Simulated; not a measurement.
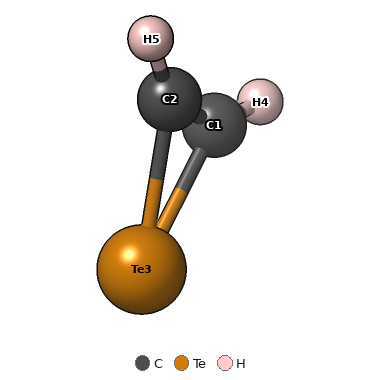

The system is C₂H₂Te (SMILES C1=C[Te]1) with the probe H2O; the picture shows it without the atoms that are moved over the map. The probe is moved over a plane parallel to the molecule's main plane, 3.10 Å above it. First axis: x of the probe's O atom. Second axis: y of the probe's O atom. Nothing is relaxed (molecule and probe rigid, the probe upright with O nearest the plane). The scan uses an 11 × 13 grid; 77 points were computed and 66 follow by symmetry. Points are written as (first, second). Energies: kJ/mol, counted from molecule and probe far apart, each relaxed in its own basis (no counterpoise correction). Method: RKS PBE-D4/def2-SVPD.

Range: x of the probe's O atom from −2.60 to 2.60 Å; y of the probe's O atom from −3.12 to 3.12 Å.

Question: What will the energy surface look like?

Answer: The lowest grid point is at (1.56 Å, −1.56 Å), −7.9 kJ/mol from molecule and probe far apart, each relaxed in its own basis (no counterpoise correction); the map holds 2 wells of about this depth. No other kind of well shows on this grid. The highest grid point, (−1.56 Å, 0.00 Å), lies 30.0 kJ/mol above the lowest. On the interpolated surface the easiest way out of the lowest well to a well of about the same depth near (1.56 Å, 1.56 Å) passes a barrier of about 0.41 kJ/mol, counted from the interpolated bottom of the well. Fitted over the points near the minimum, the curvatures are about 0.014 and 0.031 eV/Å² along the soft and the stiff direction.

| y of the probe's O atom ↓, x of the probe's O atom → | −2.60 | −2.08 | −1.56 | −1.04 | −0.52 | 0.00 | 0.52 | 1.04 | 1.56 | 2.08 | 2.60 |
| --- | --- | --- | --- | --- | --- | --- | --- | --- | --- | --- | --- |
| 3.12 | −0.6 | −0.5 | −0.6 | −1.3 | −2.4 | −3.7 | −4.9 | −5.7 | −5.9 | −5.6 | −4.8 |
| 2.60 | −0.5 | 0.1 | 0.0 | −0.9 | −2.5 | −4.4 | −6.0 | −6.9 | −7.1 | −6.7 | −5.8 |
| 2.08 | 0.3 | 1.7 | 2.1 | 0.7 | −1.9 | −4.5 | −6.5 | −7.5 | −7.8 | −7.5 | −6.5 |
| 1.56 | 2.1 | 5.3 | 6.4 | 4.2 | 0.0 | −3.9 | −6.3 | −7.5 | −7.9 | −7.8 | −7.0 |
| 1.04 | 4.9 | 10.6 | 12.8 | 9.3 | 2.8 | −2.7 | −5.6 | −6.8 | −7.5 | −7.7 | −7.2 |
| 0.52 | 7.8 | 16.0 | 19.3 | 14.4 | 5.6 | −1.4 | −4.7 | −6.0 | −7.0 | −7.6 | −7.3 |
| 0.00 | 9.0 | 18.3 | 22.1 | 16.6 | 6.7 | −0.8 | −4.3 | −5.7 | −6.8 | −7.5 | −7.3 |
| −0.52 | 7.8 | 16.0 | 19.3 | 14.4 | 5.6 | −1.4 | −4.7 | −6.0 | −7.0 | −7.6 | −7.3 |
| −1.04 | 4.9 | 10.6 | 12.8 | 9.3 | 2.8 | −2.7 | −5.6 | −6.8 | −7.5 | −7.7 | −7.2 |
| −1.56 | 2.1 | 5.3 | 6.4 | 4.2 | 0.0 | −3.9 | −6.3 | −7.5 | −7.9 | −7.8 | −7.0 |
| −2.08 | 0.3 | 1.7 | 2.1 | 0.7 | −1.9 | −4.5 | −6.5 | −7.5 | −7.8 | −7.5 | −6.5 |
| −2.60 | −0.5 | 0.1 | 0.0 | −0.9 | −2.5 | −4.4 | −6.0 | −6.9 | −7.1 | −6.7 | −5.8 |
| −3.12 | −0.6 | −0.5 | −0.6 | −1.3 | −2.4 | −3.7 | −4.9 | −5.7 | −5.9 | −5.6 | −4.8 |

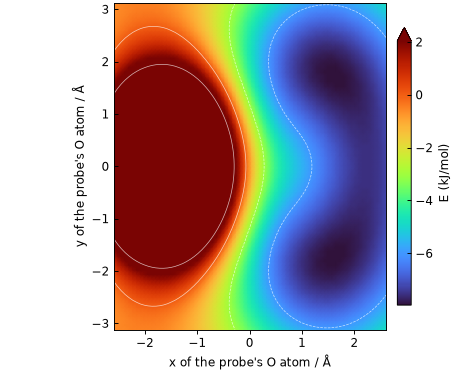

Drawn: a smooth colour map with a few white contour lines, one colour for all values above the top of the scale. Between grid points the surface is interpolated.

Each point was launched as `dft run input.yaml --threads 1 --pin off --max-ram 2560MiB --backend cpu --events-out ev --progress --plain --runs-dir out`. The whole map (77 points run) took 11 min on 1 thread of Arm Neoverse N1 (shared host).
